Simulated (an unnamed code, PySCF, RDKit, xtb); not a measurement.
# Solving C2OSi−, step by step

Task: start from the formula C2OSi− (charge -1, odd number of electrons), draw up candidate structures, narrow them down in stages, and characterise the one that lies lowest at 298.15 K.

Plan: many cheap relaxations first (GFN2-xTB), then density-functional screening, relaxation at PBE0-D3(BJ)/def2-SVPD, vibrations and a final energy. The numbers are computed, not measured.

8 further runs of the same task are left out: 4 that didn't finish, 4 set aside as unsound or not needed.

### Step 1. Possible bonding patterns

A program enumerates the bonding patterns with one Lewis structure each (two rings at most, one unusual centre or charged pair), with their diastereomers. O–O, O–halogen and N–halogen bonds and N–N–N chains are not drawn. That gives 6 candidates.

```csv
label,SMILES,spin
c043,O=[C]C#[Si-],doublet
c160,[C]1=[Si]=[C-]O1,doublet
c354,[C]#C[Si-]=O,doublet
c604,O1[C]2[Si-]=C12,doublet
c638,[C-]#[Si][C]=O,doublet
c859,[c]1c2o[si-]1-2,doublet
```

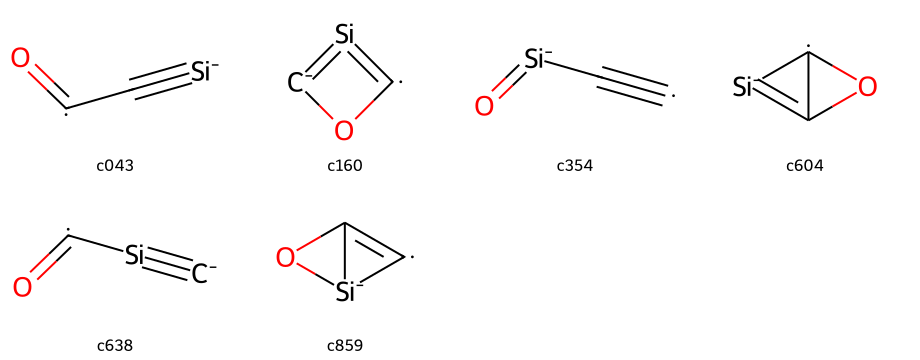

Structural formulas of the candidates.

Candidates are built by distance geometry, with a force field where one applies, in up to four conformers (letters a to d). 6 starts with atoms placed at random are added, to find patterns that the rules miss.

### Step 2. First filter: tight binding

All 18 starts are relaxed the same way. One of them, c160a (enumerated, embedded by distance geometry and MMFF94), in full:

Contents of start.xyz:

```xyz
4
c160a
C     -1.264982     0.473705     1.075913
C     -2.579994     1.007161     0.998759
O     -1.941806     0.784637     2.142012
Si    -1.860089     0.595373    -0.867925
```

Run with:

```
xtb start.xyz --gfn 2 --opt --chrg -1 --uhf 1
```

Standard output, cut to the lines that bear on the results:

```text
* xtb version 6.7.1
[...]
          :  # basis functions                  22          :
[...]
          :  # electrons                        19          :
[...]
          :  Hamiltonian                  GFN2-xTB          :
[...]
          :  net charge                         -1          :
          :  unpaired electrons                  1          :
[...]
   *** convergence criteria satisfied after 19 iterations ***
[...]
   *** GEOMETRY OPTIMIZATION CONVERGED AFTER 19 ITERATIONS ***
[...]
   *** convergence criteria satisfied after 3 iterations ***
[...]
         ::                     SUMMARY                     ::
         :::::::::::::::::::::::::::::::::::::::::::::::::::::
         :: total energy              -9.974199498168 Eh    ::
         :: gradient norm              0.000650334525 Eh/a0 ::
         :: HOMO-LUMO gap              2.249973637747 eV    ::
         ::.................................................::
         :: SCC energy               -10.017416653215 Eh    ::
         :: -> isotropic ES            0.184150671901 Eh    ::
         :: -> anisotropic ES         -0.026594541505 Eh    ::
         :: -> anisotropic XC         -0.003440713792 Eh    ::
         :: -> dispersion             -0.002663640720 Eh    ::
         :: repulsion energy           0.043217155047 Eh    ::
         :: add. restraining           0.000000000000 Eh    ::
         :: total charge              -1.000000000000 e     ::
         :::::::::::::::::::::::::::::::::::::::::::::::::::::
[...]
        10        1.0000           -0.0226497              -0.6163 (HOMO)
        11                          0.0600353               1.6336 (LUMO)
[...]
     #   Z          covCN         q      C6AA      α(0)
     1   6          2.646    -0.279    35.675     9.771
     2   6          2.646    -0.283    35.780     9.786
     3   8          2.341    -0.542    23.746     6.581
     4  14          2.449     0.104   194.663    30.492
[...]
     #   Z sym  total        # sym  WBO       # sym  WBO       # sym  WBO
 ---------------------------------------------------------------------------
     1   6      2.895 --     2      1.310     4      0.825     3      0.761
     2   6      2.863 --     1      1.310     4      0.782     3      0.772
     3   8      2.101 --     2      0.772     1      0.761     4      0.569
     4  14      2.176 --     1      0.825     2      0.782     3      0.569
 ---------------------------------------------------------------------------
[...]
molecular dipole:
                 x           y           z       tot (Debye)
 q only:        3.678      -1.386      -2.787
   full:        3.595      -1.505      -1.924      11.049
molecular quadrupole (traceless):
[...]
          | TOTAL ENERGY               -9.974199498168 Eh   |
          | GRADIENT NORM               0.000650334525 Eh/α |
          | HOMO-LUMO GAP               2.249973637747 eV   |
           -------------------------------------------------
[...]
```

### Step 3. What the search left

16 of the 18 relaxations converged; 8 ended on a minimum already found. 8 distinct structures remain:

```
label             start           SMILES after     spin  energy (kcal/mol)           note
 c435  random and drawn           [C]#C[Si-]=O  doublet                0.0               
 c402  random and drawn        [O][C][C][Si] ‡  doublet               14.2               
c043a             drawn        [O][C][C][Si] ‡  doublet               15.2               
 c024            random        [C][C][O][Si] ‡  doublet               40.7               
c638a             drawn         [C-]#[Si][C]=O  doublet               79.8               
c638b             drawn         [C-]#[Si][C]=O  doublet               80.1               
c604b             drawn  [C]12[C]3[O]1[Si]23 ‡  doublet               94.3  bonds changed
c604a             drawn    [O]1[C]2[Si][C]12 ‡  doublet               99.3
```

‡ marks the bonded skeleton alone, with all bonds drawn single: no Lewis structure was assigned that passes a check against the bond lengths.

GFN2-xTB has no spin polarisation, so it can't rank spin states and is rough for open shells.

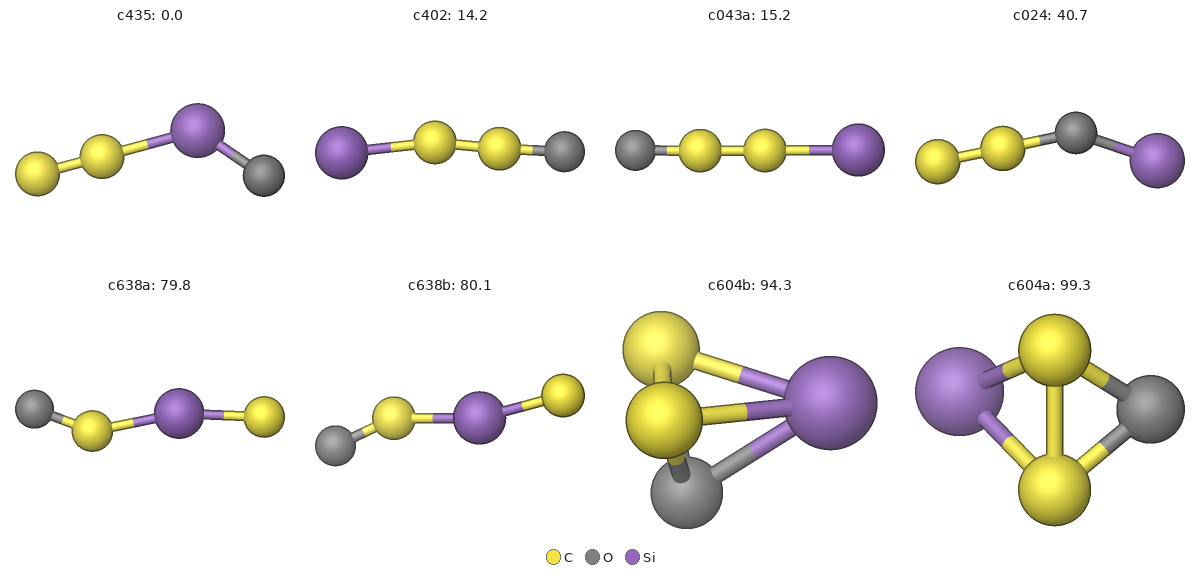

The 8 lowest minima that did not fall apart, with their GFN2-xTB energies in kcal/mol.

### Step 4. Single points on the low minima

A choice of the minima (the low ones first, few conformers of a pattern, up to a cap) and the lowest that fell apart get a single point at r2SCAN-D4/def2-SVPD on the tight-binding geometry, and one at HF/STO-3G for comparison. The first, c435:

Contents of input.yaml:

```yaml
crystal:
  periodic: [false, false, false]
  atoms:
    - symbol: C
      position_ang: [-0.050883, 0.614800, 0.462167]
    - symbol: C
      position_ang: [0.813490, 0.061183, 1.154614]
    - symbol: O
      position_ang: [-1.756060, 1.144487, -2.013324]
    - symbol: Si
      position_ang: [-1.332847, 1.440950, -0.560387]
basis:
  gaussian: {orbitals: def2-SVPD}
total_charge: -1
magnetization: {spin_polarized: true, initial_magnetization: 1}
hamiltonian: {xc: {name: r2SCAN}, dispersion: d4}
scf: {lower_state_search: off}
```

Run with:

```
dft run input.yaml --threads 1 --pin off --max-ram 2610MiB --events-out events.jsonl --progress --plain --runs-dir runs
```

Standard output, cut to the lines that bear on the results:

```text
Warning: RAYON_NUM_THREADS=1 ignored (pool sized by the plan → 1); use --threads N
Functional definition: r2SCAN
  name "r2SCAN"
[...]
751 factors; their error is unknown
[...]
mean field -11987.97632382 eV, -440.5500041581 hartree, gradient 6.0e-6 eV, S^2 0.757657; 0 other end points of the search recorded, 0 dependent functions left out
reference -11987.97633949 eV, -440.5500047341 hartree; 18, 17 occupied and 69, 70 virtual orbitals, 751 factors
Total energy: -11988.00085345 eV, -440.5509056056 hartree
Checks for a lower state left out: stability, starts, cluster_reference, orbital_swaps, neighbouring_geometries, increment
```

Wall time 4.2 s (1 thread of Arm Neoverse V1, shared host).

Relative energies in kcal/mol, each column from its lowest structure that stays in one piece:

```
label           SMILES     spin  GFN2-xTB  HF/STO-3G  r2SCAN-D4/def2-SVPD
c043a  [O][C][C][Si] ‡  doublet      15.2        0.0                  0.0
 c402  [O][C][C][Si] ‡  doublet      14.2        0.9                  0.4
 c435     [C]#C[Si-]=O  doublet       0.0       31.1                 19.4
 c024  [C][C][O][Si] ‡  doublet      40.7       36.4                 65.7
```

‡ marks the bonded skeleton alone, with all bonds drawn single: no Lewis structure was assigned that passes a check against the bond lengths.

### Step 5. Third filter: density-functional geometries

3 candidates are relaxed at PBE0-D3(BJ)/def2-SVPD (chosen among the lowest in one piece); 1 did not finish. The first, c402:

Contents of input.yaml:

```yaml
crystal:
  periodic: [false, false, false]
  atoms:
    - {symbol: C, position_ang: [-0.013319, -0.590381, 0.343839]}
    - {symbol: C, position_ang: [-0.496287, 0.302234, -0.364138]}
    - {symbol: O, position_ang: [-0.998004, 1.223495, -1.018105]}
    - {symbol: Si, position_ang: [0.849630, -1.997807, 1.024913]}
basis:
  gaussian:
    orbitals: def2-SVPD
total_charge: -1
magnetization:
  spin_polarized: true
  initial_magnetization: 1
hamiltonian:
  xc: pbe0
  dispersion: d3bj
relax:
  f_tol: 0.003
```

Run with:

```
dft run input.yaml --threads 1 --pin off --max-ram 2610MiB --events-out events.jsonl --progress --plain --runs-dir runs
```

Standard output, cut to the lines that bear on the results:

```text
Warning: RAYON_NUM_THREADS=1 ignored (pool sized by the plan → 1); use --threads N
[...]
Functional definition: PBE0
  name "PBE0"
[...]
768 factors; their error is unknown
[...]
mean field -11983.69389158 eV, -440.3926276760 hartree, gradient 1.5e-9 eV, S^2 0.762026; 3 other end points of the search recorded, 0 dependent functions left out
[...]
reference -11983.69392060 eV, -440.3926287427 hartree; 18, 17 occupied and 69, 70 virtual orbitals, 768 factors
relax step   1: F+E_penalty+E_count = -11983.76789557 eV  Δ(F+E_penalty+E_count) = +0.000e0 eV  max|allowed force component| = 4.094e0 eV/Å  Δτ_max = 0.0000 Å  (307 SCF iters, accepted)
[...]
relax step   5: F+E_penalty+E_count = -11983.90648173 eV  Δ(F+E_penalty+E_count) = -8.123e-3 eV  max|allowed force component| = 4.340e-2 eV/Å  Δτ_max = 0.0982 Å  (225 SCF iters, accepted)
[...]
relax step   6: F+E_penalty+E_count = -11983.90660100 eV  Δ(F+E_penalty+E_count) = -1.193e-4 eV  max|allowed force component| = 2.035e-3 eV/Å  Δτ_max = 0.0104 Å  (245 SCF iters, accepted)
768 factors; their error is unknown
[...]
mean field -11983.83258812 eV, -440.3977246800 hartree, gradient 2.0e-10 eV, S^2 0.763228; 4 other end points of the search recorded, 0 dependent functions left out
[...]
reference -11983.83261768 eV, -440.3977257663 hartree; 18, 17 occupied and 69, 70 virtual orbitals, 768 factors
Total energy: -11983.90663055 eV, -440.4004456892 hartree
Atom 0 at     0.054459    -0.648242     0.243615 Å, force     0.001328    -0.001921     0.000055 eV/Å
Atom 1 at    -0.500509     0.321383    -0.379992 Å, force    -0.001517     0.002035    -0.001047 eV/Å
Atom 2 at    -1.022652     1.233513    -0.966221 Å, force     0.000302    -0.000252     0.000461 eV/Å
Atom 3 at     0.810722    -1.969114     1.089108 Å, force    -0.000113     0.000137     0.000531 eV/Å
Dipole moment:    -0.063728     0.111366    -0.071676 e Å
```

Wall time 6.1 min (1 thread of Arm Neoverse V1, shared host).

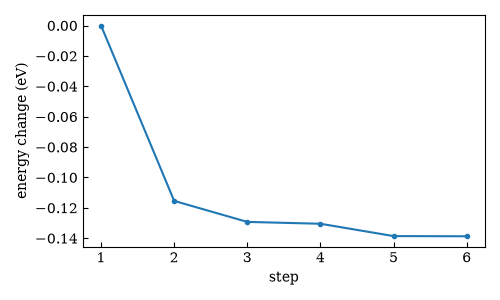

Energy along the run, all evaluated steps.

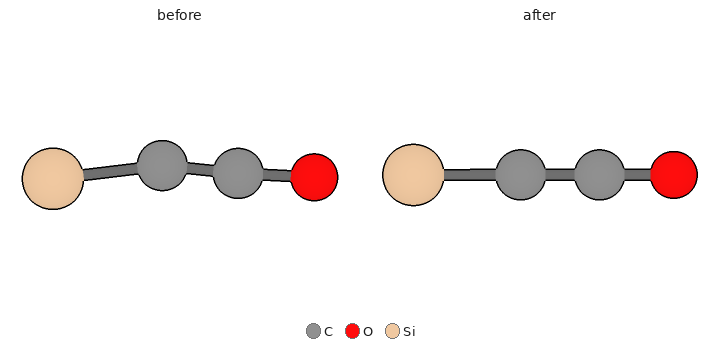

Before and after, at one scale.

After the run. Bond lengths: C1–C2 1.279 Å, C2–O3 1.203 Å, C1–Si4 1.741 Å. Angles: C1–C2–O3 180.0°, C2–C1–Si4 179.9°.

### Step 6. The relaxed candidates

| label | spin | r2SCAN-D4/def2-SVPD (kcal/mol) | PBE0-D3(BJ)/def2-SVPD, relaxed (kcal/mol) | time |
| --- | --- | --- | --- | --- |
| c402 | doublet | 0.4 | 0.0 | 6.1 min |
| c435 | doublet | 19.4 | 22.9 | 29 s |

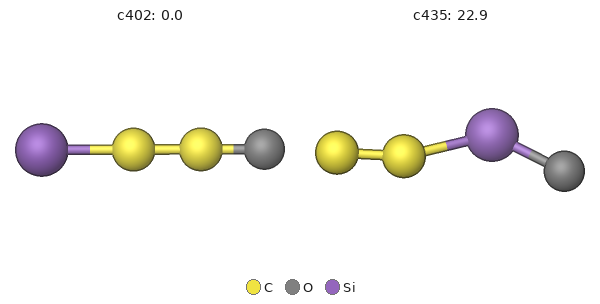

The relaxed structures, with energies at PBE0-D3(BJ)/def2-SVPD in kcal/mol.

### Step 7. Harmonic analysis of the finalists

The lowest few in one piece go on as finalists. Harmonic vibrations at PBE0-D3(BJ)/def2-SVPD test each finalist and give the zero-point energy and the thermal terms. The first, c402:

Contents of input.yaml:

```yaml
crystal:
  periodic: [false, false, false]
  atoms:
    - {symbol: C, position_ang: [0.000000, 0.000000, -0.505317]}
    - {symbol: C, position_ang: [0.000000, 0.000000, 0.774154]}
    - {symbol: O, position_ang: [0.000000, 0.000000, 1.977598]}
    - {symbol: Si, position_ang: [0.000000, 0.000000, -2.246435]}
basis:
  gaussian:
    orbitals: def2-SVPD
hamiltonian:
  xc: pbe0
  dispersion: d3bj
magnetization:
  spin_polarized: true
  initial_magnetization: 1
scf:
  lower_state_search: "off"
total_charge: -1
phonons: {}
```

Run with:

```
dft run input.yaml --threads 1 --pin off --max-ram 2610MiB --events-out events.jsonl --progress --plain --runs-dir runs
```

Standard output, cut to the lines that bear on the results:

```text
Warning: RAYON_NUM_THREADS=1 ignored (pool sized by the plan → 1); use --threads N
[... 2 set-up lines as earlier in the session ...]
[...]
768 factors; their error is unknown
[...]
mean field -11983.83258906 eV, -440.3977247144 hartree, gradient 6.8e-6 eV, S^2 0.763228; 0 other end points of the search recorded, 0 dependent functions left out
[...]
reference -11983.83261862 eV, -440.3977258007 hartree; 18, 17 occupied and 69, 70 virtual orbitals, 768 factors
[...]
768 factors; their error is unknown
[...]
mean field -11983.83258383 eV, -440.3977245223 hartree, gradient 2.0e-6 eV, S^2 0.763228; 0 other end points of the search recorded, 0 dependent functions left out
[...]
reference -11983.83261339 eV, -440.3977256085 hartree; 18, 17 occupied and 69, 70 virtual orbitals, 768 factors
[...]
768 factors; their error is unknown
[...]
768 factors; their error is unknown
mean field -11983.83252817 eV, -440.3977224767 hartree, gradient 1.3e-6 eV, S^2 0.763221; 0 other end points of the search recorded, 0 dependent functions left out
[...]
reference -11983.83255773 eV, -440.3977235632 hartree; 18, 17 occupied and 69, 70 virtual orbitals, 768 factors
Total energy: -11983.90663150 eV, -440.4004457240 hartree
Atom 0 at     0.000000     0.000000    -0.505317 Å, force     0.000000     0.000000    -0.002070 eV/Å
Atom 1 at     0.000000     0.000000     0.774154 Å, force    -0.000000    -0.000000     0.002666 eV/Å
Atom 2 at     0.000000     0.000000     1.977598 Å, force     0.000000     0.000000    -0.000458 eV/Å
Atom 3 at     0.000000     0.000000    -2.246435 Å, force    -0.000000     0.000000    -0.000138 eV/Å
Dipole moment:     0.000000     0.000000     0.146976 e Å
Vibrations: 117.33 121.07 471.57 606.58 613.04 1428.61 2173.83 cm⁻¹, zero-point energy 0.342941 eV
Checks for a lower state left out: stability, starts, cluster_reference, orbital_swaps, neighbouring_geometries, increment
```

It took 60 s on 1 thread of Arm Neoverse V1, shared host.

### Step 8. Zero-point energy and free-energy terms

At 298.15 K and 1 atm, ideal gas, rigid rotor and harmonic oscillator:

```csv
label,SMILES,spin,point group,lowest mode (cm⁻¹),zero-point (kcal/mol),G − E (kcal/mol)
c402,[O][C][C][Si] ‡,doublet,C∞v,117,7.9,-8.3
c435,[C]#C[Si-]=O,doublet,Cs,126,6.3,-11.3
```

‡ marks the bonded skeleton alone, with all bonds drawn single: no Lewis structure was assigned that passes a check against the bond lengths.

### Step 9. Last filter: a higher level

Single points at CCSD(T)/def2-SVPD + MP2/def2-TZVPPD - MP2/def2-SVPD on the refined geometries decide the order.

c402, CCSD(T)/def2-SVPD:

Contents of input.yaml:

```yaml
crystal:
  periodic: [false, false, false]
  atoms:
    - {symbol: C, position_ang: [0.000000, 0.000000, -0.505317]}
    - {symbol: C, position_ang: [0.000000, 0.000000, 0.774154]}
    - {symbol: O, position_ang: [0.000000, 0.000000, 1.977598]}
    - {symbol: Si, position_ang: [0.000000, 0.000000, -2.246435]}
basis:
  gaussian: {orbitals: def2-SVPD}
total_charge: -1
magnetization: {spin_polarized: true, initial_magnetization: 1}
correlation: {method: ccsd_t, frozen_orbitals: {Si: 5, O: 1, C: 1}}
scf: {omitted_lower_state_checks: [cluster_reference]}
```

Run with:

```
dft run input.yaml --threads 1 --pin off --max-ram 2610MiB --events-out events.jsonl --progress --plain --runs-dir runs
```

Standard output, cut to the lines that bear on the results:

```text
Warning: RAYON_NUM_THREADS=1 ignored (pool sized by the plan → 1); use --threads N
Functional definition: HF
  name "HF"
[...]
859 factors; integrals over basis functions are off by at most 1.2e-3 eV
[...]
mean field -11953.12583432 eV, -439.2692722917 hartree, gradient 2.2e-6 eV, S^2 0.820263; 9 other end points of the search recorded, 0 dependent functions left out
8 core orbitals not correlated: weight in the atoms' cores, before any rotation towards them, 1.000 or more for the frozen orbitals, at most 0.000 for the correlated occupied ones
reference -11953.12583432 eV, -439.2692722917 hartree; 10, 9 occupied and 69, 70 virtual orbitals, 859 factors
second order -14.19748823 eV of doubles, -0.00000000 eV of singles
cycle   1  -13.87181512 eV  change    3.3e-1 eV  update   1.4e-1
[...]
cycle  13  -14.59676740 eV  change    5.1e-6 eV  update   1.3e-5
perturbative correction -0.79711459 eV, -0.0292934209 hartree
Total energy: -11968.51971631 eV, -439.8349870204 hartree
Checks for a lower state left out: cluster_reference
```

Run time: 14 s. Hardware: 1 thread of Arm Neoverse V1, shared host.

### Step 10. c402 at MP2/def2-TZVPPD

Contents of input.yaml:

```yaml
crystal:
  periodic: [false, false, false]
  atoms:
    - symbol: C
      position_ang: [0.000000, 0.000000, -0.505317]
    - symbol: C
      position_ang: [0.000000, 0.000000, 0.774154]
    - symbol: O
      position_ang: [0.000000, 0.000000, 1.977598]
    - symbol: Si
      position_ang: [0.000000, 0.000000, -2.246435]
basis:
  gaussian: {orbitals: def2-TZVPPD.json}
total_charge: -1
magnetization: {spin_polarized: true, initial_magnetization: 1}
correlation: {method: mp2, frozen_orbitals: {Si: 5, O: 1, C: 1}}
```

The basis set def2-TZVPPD is read from a file made from the Basis Set Exchange's data (not shown).

Run with:

```
dft run input.yaml --threads 1 --pin off --max-ram 2610MiB --events-out events.jsonl --progress --plain --runs-dir runs
```

Standard output, cut to the lines that bear on the results:

```text
Warning: RAYON_NUM_THREADS=1 ignored (pool sized by the plan → 1); use --threads N
[... 2 set-up lines as earlier in the session ...]
[...]
993 factors; integrals over basis functions are off by at most 1.3e-3 eV
[...]
mean field -11960.55505576 eV, -439.5422911438 hartree, gradient 3.7e-6 eV, S^2 0.818011; 6 other end points of the search recorded, 0 dependent functions left out
8 core orbitals not correlated: weight in the atoms' cores, before any rotation towards them, 1.000 or more for the frozen orbitals, at most 0.000 for the correlated occupied ones
reference -11960.55505576 eV, -439.5422911438 hartree; 10, 9 occupied and 144, 145 virtual orbitals, 993 factors
second order -16.89945604 eV of doubles, -0.00000000 eV of singles
Total energy: -11977.45451180 eV, -440.1633346984 hartree
```

Run time: 15 s. Hardware: 1 thread of Arm Neoverse V1, shared host.

### Step 11. c435 at CCSD(T)/def2-SVPD

Contents of input.yaml:

```yaml
crystal:
  periodic: [false, false, false]
  atoms:
    - symbol: C
      position_ang: [-0.008529, 0.504224, 0.331516]
    - symbol: C
      position_ang: [0.771725, 0.162234, 1.267518]
    - symbol: O
      position_ang: [-1.826256, 1.222431, -2.004613]
    - symbol: Si
      position_ang: [-1.263240, 1.372531, -0.551352]
basis:
  gaussian: {orbitals: def2-SVPD}
magnetization: {spin_polarized: true, initial_magnetization: 1}
total_charge: -1
correlation: {method: ccsd_t, frozen_orbitals: {Si: 5, O: 1, C: 1}}
scf: {omitted_lower_state_checks: [cluster_reference]}
```

Run with:

```
dft run input.yaml --threads 1 --pin off --max-ram 2610MiB --events-out events.jsonl --progress --plain --runs-dir runs
```

Standard output, cut to the lines that bear on the results:

```text
Warning: RAYON_NUM_THREADS=1 ignored (pool sized by the plan → 1); use --threads N
[... 2 set-up lines as earlier in the session ...]
[...]
857 factors; integrals over basis functions are off by at most 5.4e-4 eV
[...]
mean field -11952.39904446 eV, -439.2425632568 hartree, gradient 3.9e-6 eV, S^2 0.787671; 2 other end points of the search recorded, 0 dependent functions left out
8 core orbitals not correlated: weight in the atoms' cores, before any rotation towards them, 1.000 or more for the frozen orbitals, at most 0.000 for the correlated occupied ones
reference -11952.39904446 eV, -439.2425632568 hartree; 10, 9 occupied and 69, 70 virtual orbitals, 857 factors
second order -14.46717093 eV of doubles, -0.00000000 eV of singles
cycle   1  -13.97106915 eV  change    5.0e-1 eV  update   1.6e-1
[...]
cycle  15  -14.74009807 eV  change   -8.6e-6 eV  update   6.9e-6
perturbative correction -0.82331601 eV, -0.0302563054 hartree
Total energy: -11967.96245854 eV, -439.8145081750 hartree
Checks for a lower state left out: cluster_reference
```

Run time: 23 s. Hardware: 1 thread of Arm Neoverse V1, shared host; peak memory 0.52 GiB.

(Continued in part 2 of 2.)
